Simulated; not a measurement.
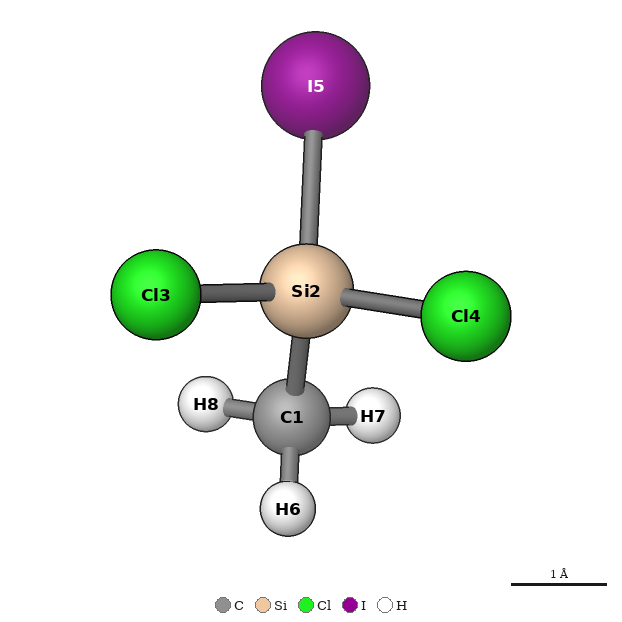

The view is orthographic, and the bar gives the scale. Computed geometry: PBE0-D4/def2-TZVP optimisation.

Reconstruct the coordinates (Å) as seen: x to the right, y up, z towards the viewer, origin at the mean of the atomic positions.

```xyz
8
CH3Cl2ISi
C   -0.09  -0.80  -0.70
Si   0.07   0.54   0.56
Cl  -1.53   0.50   1.83
Cl   1.76   0.27   1.67
I    0.16   2.72  -0.51
H   -0.13  -1.77  -0.20
H    0.77  -0.78  -1.37
H   -1.00  -0.66  -1.28
```

A run of the PBE0-D4/def2-TZVP relaxation behind this (8 atoms in its input) took 20 s on 4 threads of Intel Xeon Platinum 8581C. The host was shared, and the program was a development build.
